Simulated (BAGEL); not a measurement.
**Al2H4Se (SMILES [AlH2][AlH][SeH]): HF/cc-pVDZ (density fitting with qzvpp-jkfit)**

Aim: the vertical ionisation energy of Al2H4Se at HF/cc-pVDZ (density fitting with qzvpp-jkfit), from 2 runs. 

The results are computed with BAGEL 1.2.2.

1 further run of the same task is left out (set aside as unsound or not needed).

**1. Starting point**

The species is Al2H4Se (7 atoms), meant as a singlet with charge 0. As SMILES, `[AlH2][AlH][SeH]`. The coordinates come from a PBE0-D4/def2-TZVP relaxation. This is one conformer, not always the lowest.

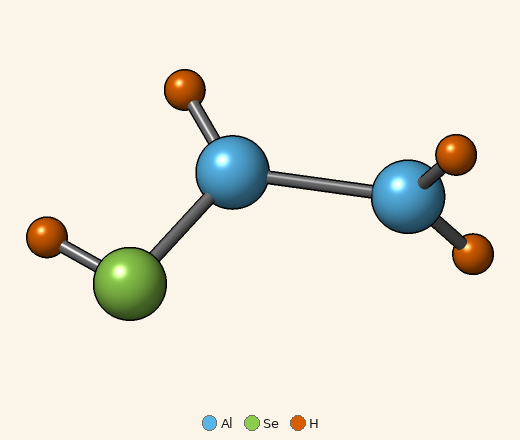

Viewed from a chosen angle; aluminium blue, selenium green, hydrogen orange.

**2. A single-point energy at HF/cc-pVDZ (density fitting with qzvpp-jkfit)**

input.json reads:

```json
{ "bagel" : [

{
  "title" : "molecule",
  "basis" : "cc-pvdz.json",
  "df_basis" : "qzvpp-jkfit",
  "angstrom" : true,
  "geometry" : [
    { "atom" : "Al", "xyz" : [   -1.578100,    0.539600,   -0.900300 ] },
    { "atom" : "Al", "xyz" : [    0.683400,    0.231600,    0.310300 ] },
    { "atom" : "Se", "xyz" : [    1.280700,   -1.943000,    0.899300 ] },
    { "atom" : "H", "xyz" : [   -1.688000,    0.476100,   -2.487900 ] },
    { "atom" : "H", "xyz" : [   -2.924300,    0.803000,   -0.090900 ] },
    { "atom" : "H", "xyz" : [    1.737000,    1.353100,    0.713600 ] },
    { "atom" : "H", "xyz" : [    2.550600,   -1.528300,    1.510400 ] }
  ]
},
{ "title" : "hf" },
{ "title" : "print", "file" : "orbitals.molden", "orbitals" : true }

]}
```

The basis set cc-pVDZ is read from a file made from the Basis Set Exchange's data (not shown).

Run with:

```console
$ BAGEL_NUM_THREADS=1 BAGEL input.json > input.out
```

The log of the run:

```text
* using 1 threads per process

  ===============================================================
  ===============================================================

  *** Geometry ***

  { "atom" : "Al", "xyz" : [     -2.982177,      1.019696,     -1.701320 ] },
  { "atom" : "Al", "xyz" : [      1.291439,      0.437661,      0.586382 ] },
  { "atom" : "Se", "xyz" : [      2.420172,     -3.671738,      1.699431 ] },
  { "atom" : "H", "xyz" : [     -3.189858,      0.899699,     -4.701450 ] },
  { "atom" : "H", "xyz" : [     -5.526126,      1.517450,     -0.171776 ] },
  { "atom" : "H", "xyz" : [      3.282454,      2.556988,      1.348509 ] },
  { "atom" : "H", "xyz" : [      4.819935,     -2.888068,      2.854242 ] },

  Number of auxiliary basis functions:      594

  Since a DF basis is specified, we compute 2- and 3-index integrals:
    o Being stored without compression. Storage requirement is 0.033 GB

  Number of basis functions:       83
  Number of electrons      :       64

    * METHOD: MOLECULE                             0.38

  *** RHF ***

  === Nuclear Repulsion ===
   238.4765789126

      * DIIS with orbital gradients will be used.

  === RHF iteration (cc-pvdz.json) ===
      0      -2885.94794801          0.00555972           0.11
      1      -2885.99274078          0.00175950           0.11
      2      -2885.99739656          0.00032348           0.11
      3      -2885.99750964          0.00007418           0.11
      4      -2885.99751649          0.00001991           0.11
      5      -2885.99751720          0.00000529           0.11
      6      -2885.99751724          0.00000134           0.11
      7      -2885.99751724          0.00000037           0.11
      8      -2885.99751724          0.00000013           0.11
      9      -2885.99751724          0.00000004           0.11
     10      -2885.99751724          0.00000002           0.11
     11      -2885.99751724          0.00000001           0.11
    * SCF iteration converged.

    * Permanent dipole moment:
           (   -0.082934,    -0.467971,     0.017365) a.u.

    * METHOD: HF                                   1.56

    * METHOD: PRINT                                0.02

  ===============================================================
```

Wall time 2.1 s (1 thread of Arm Neoverse V1, shared host); peak memory 0.15 GiB.

**3. The doublet cation**

hf.json reads:

```json
{ "bagel" : [

{
  "title" : "molecule",
  "basis" : "cc-pvdz.json",
  "df_basis" : "qzvpp-jkfit",
  "angstrom" : true,
  "geometry" : [
    { "atom" : "Al", "xyz" : [   -1.578100,    0.539600,   -0.900300 ] },
    { "atom" : "Al", "xyz" : [    0.683400,    0.231600,    0.310300 ] },
    { "atom" : "Se", "xyz" : [    1.280700,   -1.943000,    0.899300 ] },
    { "atom" : "H", "xyz" : [   -1.688000,    0.476100,   -2.487900 ] },
    { "atom" : "H", "xyz" : [   -2.924300,    0.803000,   -0.090900 ] },
    { "atom" : "H", "xyz" : [    1.737000,    1.353100,    0.713600 ] },
    { "atom" : "H", "xyz" : [    2.550600,   -1.528300,    1.510400 ] }
  ]
},
{ "title" : "uhf", "charge" : 1, "nopen" : 1 },
{ "title" : "print", "file" : "orbitals.molden", "orbitals" : true }

]}
```

The basis set cc-pVDZ is read from a file made from the Basis Set Exchange's data (not shown).

Run with:

```console
$ BAGEL_NUM_THREADS=1 BAGEL hf.json > hf.out
```

The log of the run:

```text
* using 1 threads per process

  ===============================================================
  ===============================================================

  *** Geometry ***

  { "atom" : "Al", "xyz" : [     -2.982177,      1.019696,     -1.701320 ] },
  { "atom" : "Al", "xyz" : [      1.291439,      0.437661,      0.586382 ] },
  { "atom" : "Se", "xyz" : [      2.420172,     -3.671738,      1.699431 ] },
  { "atom" : "H", "xyz" : [     -3.189858,      0.899699,     -4.701450 ] },
  { "atom" : "H", "xyz" : [     -5.526126,      1.517450,     -0.171776 ] },
  { "atom" : "H", "xyz" : [      3.282454,      2.556988,      1.348509 ] },
  { "atom" : "H", "xyz" : [      4.819935,     -2.888068,      2.854242 ] },

  Number of auxiliary basis functions:      594

  Since a DF basis is specified, we compute 2- and 3-index integrals:
    o Being stored without compression. Storage requirement is 0.033 GB

  Number of basis functions:       83
  Number of electrons      :       64

    * METHOD: MOLECULE                             0.38

  *** Open-shell HF ***

  === Nuclear Repulsion ===
   238.4765789126

      * DIIS with orbital gradients will be used.

  === UHF iteration (cc-pvdz.json) ===
      0      -2885.60198339          0.01363542           0.22
      1      -2885.67542536          0.00470576           0.22
      2      -2885.68354067          0.00186642           0.22
      3      -2885.68505780          0.00088863           0.22
      4      -2885.68549458          0.00025857           0.23
      5      -2885.68554802          0.00010702           0.22
      6      -2885.68556389          0.00005754           0.22
      7      -2885.68557124          0.00003911           0.22
      8      -2885.68557815          0.00001424           0.22
      9      -2885.68557913          0.00000810           0.22
     10      -2885.68557952          0.00000477           0.22
     11      -2885.68557971          0.00000254           0.22
     12      -2885.68557976          0.00000104           0.22
     13      -2885.68557976          0.00000049           0.22
     14      -2885.68557976          0.00000018           0.22
     15      -2885.68557976          0.00000006           0.22
     16      -2885.68557977          0.00000004           0.22
     17      -2885.68557977          0.00000003           0.22
     18      -2885.68557977          0.00000002           0.22
     19      -2885.68557977          0.00000001           0.22
     20      -2885.68557977          0.00000001           0.23
    * SCF iteration converged.

    * S^2 (UHF) is 0.7658

    * Permanent dipole moment:
           (    1.351985,    -2.230185,     0.987369) a.u.

    * METHOD: UHF                                  4.93

    * METHOD: PRINT                                0.02

  ===============================================================
```

It took 5.7 s on 1 thread of Arm Neoverse V1, shared host; peak memory 0.15 GiB.

**4. Summary of results**

At HF/cc-pVDZ (density fitting with qzvpp-jkfit):

| quantity | value |
| --- | --- |
| singlet Al2H4Se: total energy | -2885.99752 Eh |
| singlet Al2H4Se: dipole moment | 1.21 D |
| singlet Al2H4Se: HOMO energy | -9.42 eV |
| singlet Al2H4Se: LUMO energy | 0.44 eV |
| singlet Al2H4Se: HOMO–LUMO gap | 9.86 eV |
| doublet cation: total energy | -2885.68558 Eh |
| doublet cation: ⟨S²⟩ | 0.766 |
| vertical ionisation energy (to the doublet cation) | 8.488 eV |

The vertical ionisation energy comes to 8.49 eV (819 kJ/mol). The negative HOMO energy of the first species, 9.42 eV, lies 0.93 eV above that difference.
